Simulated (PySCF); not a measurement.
**One shape, several levels: doublet RbLi+**

We compute a comparison of 6 runs (UHF/3-21G, U-r2SCAN/def2-TZVPP, U-revPBE/def2-TZVPP, UBLYP/def2-TZVPP, UPBE0/def2-TZVPP, UCCSD(T)/def2-TZVPP) of doublet RbLi+. 

Program for the calculation: PySCF 2.14.0.

2 further runs of the same task are left out: 2 set aside as unsound or not needed.

**1. Starting point**

RbLi+ has 2 atoms, charge +1, and is taken as a doublet. SMILES of the parent species: `[Li][Rb]`. The coordinates come from a PBE0-D4/def2-TZVP relaxation. That shape belongs to the parent species and isn't relaxed for this state.

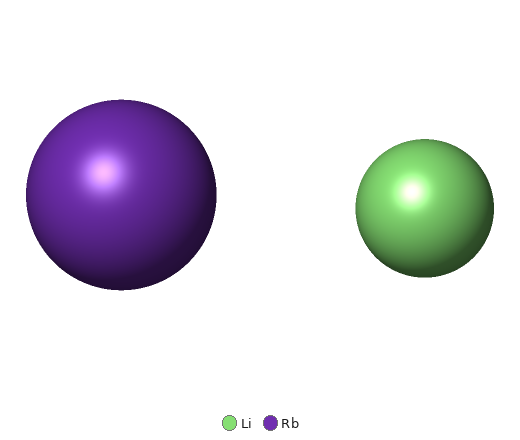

The structure, seen from a chosen angle (lithium green, rubidium purple).

**2. A single-point energy at UHF/3-21G (run 1)**

Contents of start.xyz:

```xyz
2
LiRb
Li     0.000000     0.000000    -0.201360
Rb     0.000000     0.000000     3.351730
```

Contents of run.py:

```python
from pyscf import gto, scf

mol = gto.Mole()
mol.atom = 'start.xyz'
mol.charge = 1
mol.spin = 1
mol.basis = '3-21g'
mol.verbose = 4
mol.max_memory = 1860
mol.build()

mf = scf.UHF(mol)
mf.conv_tol = 1e-10
mf.kernel()
if not mf.converged:
    mf = mf.newton().run(mf.mo_coeff, mf.mo_occ)

energy = mf.e_tot
print('E = %.10f Eh' % energy)
```

Started as:

```bash
$ OMP_NUM_THREADS=1 python run.py
```

Log:

```text
PySCF version 2.14.0

[INPUT] num. atoms = 2
[INPUT] num. electrons = 39
[INPUT] charge = 1
[INPUT] spin (= nelec alpha-beta = 2S) = 1
[INPUT] symmetry False subgroup None
[INPUT] Mole.unit = angstrom
[INPUT] Symbol           X                Y                Z      unit          X                Y                Z       unit  Magmom
[INPUT]  1 Li     0.000000000000   0.000000000000  -0.201360000000 AA    0.000000000000   0.000000000000  -0.380515252442 Bohr   0.0
[INPUT]  2 Rb     0.000000000000   0.000000000000   3.351730000000 AA    0.000000000000   0.000000000000   6.333851743488 Bohr   0.0

nuclear repulsion = 16.5317147643657
number of shells = 17
number of NR pGTOs = 81
number of NR cGTOs = 35
basis = 3-21g
ecp = {}

[... 57 lines left out ...]
converged SCF energy = -2931.95563423693  <S^2> = 0.75005142  2S+1 = 2.0000514
E = -2931.9556342369 Eh
```

It took 0.44 s on 1 thread of Intel Xeon 6975P-C (Granite Rapids), shared host; peak memory 0.12 GiB.

**3. The energy at U-r2SCAN/def2-TZVPP (core potential) (run 2)**

Contents of calc.py:

```python
from pyscf import gto, dft

system = gto.M(
    atom='''
Li     0.000000     0.000000    -0.380515
Rb     0.000000     0.000000     6.333852
''',
    spin=1,
    charge=1,
    basis='def2-tzvpp',
    verbose=3,
    ecp={'Rb': 'def2-svp'},
    unit='bohr',
    max_memory=1860,
)

mf = dft.UKS(system)
mf.xc = 'r2scan'
mf.grids.level = 5
mf.conv_tol = 1e-10
mf.kernel()
if not mf.converged:
    mf = mf.newton().run(mf.mo_coeff, mf.mo_occ)

etot = mf.e_tot
print('Final energy', etot)
```

Started as:

```bash
$ OMP_NUM_THREADS=1 python calc.py
```

Log:

```text
WARN: HOMO -0.217099464035634 >= LUMO -0.217099464035633

converged SCF energy = -31.4393585486024  <S^2> = 0.75011403  2S+1 = 2.000114
Final energy -31.439358548602435
```

Run time: 5.4 s. Hardware: 1 thread of Intel Xeon 6975P-C (Granite Rapids), shared host; peak memory 0.33 GiB.

Runs 3 to 4 aren't shown in full; the table further down has their settings and results.

**4. A single-point energy at UPBE0/def2-TZVPP (core potential) (run 5)**

Contents of input.py:

```python
from pyscf import gto, dft

mol = gto.M(
    atom='''
Li       0.000000       0.000000      -0.201360
Rb       0.000000       0.000000       3.351730
''',
    charge=1,
    max_memory=1860,
    ecp={'Rb': 'def2-svp'},
    spin=1,
    basis='def2-tzvpp',
    verbose=4,
)

mf = dft.UKS(mol)
mf.xc = 'pbe0'
mf.conv_tol = 1e-10
mf.grids.level = 5
mf.kernel()
if not mf.converged:
    mf = mf.newton().run(mf.mo_coeff, mf.mo_occ)

e_tot = mf.e_tot
print(f'total energy: {e_tot:.8f} hartree')
```

Started as:

```bash
$ OMP_NUM_THREADS=1 python input.py
```

Log:

```text
PySCF version 2.14.0

[INPUT] num. atoms = 2
[INPUT] num. electrons = 11
[INPUT] charge = 1
[INPUT] spin (= nelec alpha-beta = 2S) = 1
[INPUT] symmetry False subgroup None
[INPUT] Mole.unit = angstrom
[INPUT] Symbol           X                Y                Z      unit          X                Y                Z       unit  Magmom
[INPUT]  1 Li     0.000000000000   0.000000000000  -0.201360000000 AA    0.000000000000   0.000000000000  -0.380515252442 Bohr   0.0
[INPUT]  2 Rb     0.000000000000   0.000000000000   3.351730000000 AA    0.000000000000   0.000000000000   6.333851743488 Bohr   0.0

nuclear repulsion = 4.02122791565651
number of shells = 23
number of NR pGTOs = 75
number of NR cGTOs = 59
basis = def2-tzvpp
ecp = {'Rb': 'def2-svp'}

[... 66 lines left out ...]
converged SCF energy = -31.4081997617407  <S^2> = 0.75003067  2S+1 = 2.0000307
total energy: -31.40819976 hartree
```

It took 3.3 s on 1 thread of Intel Xeon 6975P-C (Granite Rapids), shared host; peak memory 0.29 GiB.

**5. The energy at UCCSD(T)/def2-TZVPP (core potential) (run 6)**

Contents of input.xyz:

```xyz
2
LiRb
Li     0.000000     0.000000    -0.201360
Rb     0.000000     0.000000     3.351730
```

Contents of run.py:

```python
from pyscf import gto, scf, cc

molecule = gto.M(
    atom='input.xyz',
    max_memory=1860,
    verbose=3,
    basis='def2-tzvpp',
    spin=1,
    ecp={'Rb': 'def2-svp'},
    charge=1,
)

mf = scf.UHF(molecule)
mf.conv_tol = 1e-10
mf.kernel()
if not mf.converged:
    mf = mf.newton().run(mf.mo_coeff, mf.mo_occ)

mycc = cc.CCSD(mf)
mycc.kernel()
e_t = mycc.ccsd_t()
energy = mycc.e_tot + e_t
print('Final energy', energy)
```

Started as:

```bash
$ OMP_NUM_THREADS=1 python run.py
```

Log:

```text
converged SCF energy = -31.1042769131838  <S^2> = 0.75009563  2S+1 = 2.0000956
E(UCCSD) = -31.23920219183211  E_corr = -0.134925278648344
UCCSD(T) correction = -0.00170030573595473
Final energy -31.24090249756806
```

It took 5.7 s on 1 thread of Intel Xeon 6975P-C (Granite Rapids), shared host; peak memory 0.63 GiB.

**6. All runs side by side**

```
run                                 level  core potential  integration grid   energy (Eh)  HOMO energy (eV)  LUMO energy (eV)   ⟨S²⟩  wall time
  1                             UHF/3-21G               –                 –  -2931.955634             -9.51             -3.35  0.750     0.44 s
  2  U-r2SCAN/def2-TZVPP (core potential)        def2-svp                 5    -31.439359             -7.41             -5.06  0.750      5.4 s
  3  U-revPBE/def2-TZVPP (core potential)        def2-svp                 5    -31.454390             -7.41             -6.12  0.750      3.3 s
  4     UBLYP/def2-TZVPP (core potential)        def2-svp                 5    -31.392533             -7.27             -6.16  0.750      3.3 s
  5     UPBE0/def2-TZVPP (core potential)        def2-svp                 5    -31.408200             -8.06             -5.35  0.750      3.3 s
  6  UCCSD(T)/def2-TZVPP (core potential)        def2-svp                 –    -31.240902             -9.67             -3.39  0.750      5.7 s
```

**7. What came out**

| quantity | value |
| --- | --- |
| run 6: total energy | -31.24090 Eh |
| run 6: HOMO energy (Hartree–Fock orbitals) (highest over α and β) | -9.67 eV |
| run 6: LUMO energy (Hartree–Fock orbitals) (lowest over α and β) | -3.39 eV |
| run 6: correlation energy | -136.6 mEh |
| run 6: (T) correction | -1.70 mEh |
| run 6: ⟨S²⟩ of the reference determinant | 0.750 |
| run 6: T1 diagnostic | 0.010 |

**Reading.** Totals of different functionals can't be ranked against each other. Some runs of one species differ in core potentials or relativity; totals across that change don't compare. In run 1 relativity is left out where basis or elements ask for it. All runs together took 21 s, the longest 5.7 s.
